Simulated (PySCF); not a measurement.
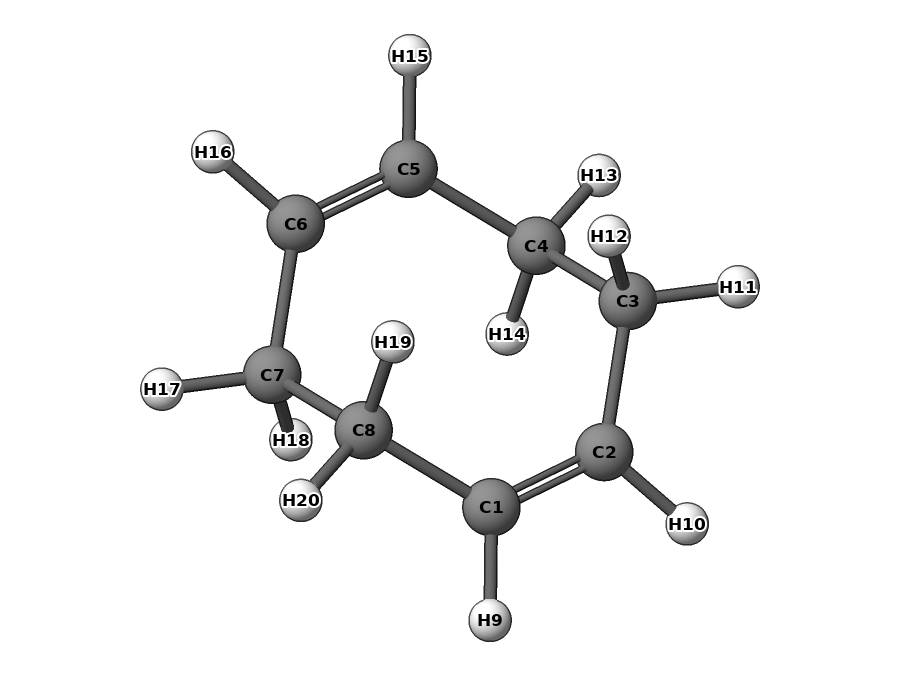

The questions are on isotropic NMR shieldings of the C atoms. The computed structure is the end point of a PBE0-D3(BJ)/def2-SVP optimisation. No frequency run is at hand to confirm it as a minimum. Properties computed with GIAO WP04/pcSseg-1 NMR shielding, non-relativistic, gas phase (PySCF 2.14.0).

List the isotropic NMR shieldings of the C atoms.

```csv
atom,σ (ppm)
C1,30.1
C2,30.1
C3,138.8
C4,138.8
C5,30.1
C6,30.1
C7,138.8
C8,138.8
```

Cost: the WP04/pcSseg-1 NMR shielding run behind this (20 atoms in its input) took 50 s (wall time) on one thread (processor not recorded).
